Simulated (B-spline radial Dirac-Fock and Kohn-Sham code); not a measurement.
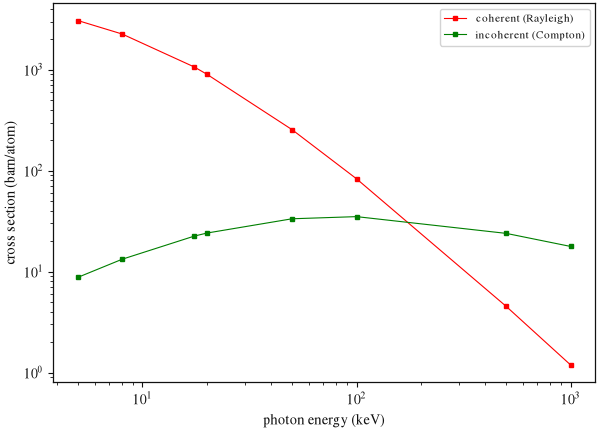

Coherent and incoherent photon scattering cross sections against photon energy, computed at the marked points and joined by straight lines. It refers to the ion Rn⁺ in the configuration [Xe] 4f14 5d10 6s2 6p5. The calculation used Thomson × f² and Klein–Nishina × S on Dirac–Fock densities, without anomalous dispersion (a radial B-spline solver).

### What are the two cross sections at 17.48 keV?

Coherent 1070 b, incoherent 22.5 b.
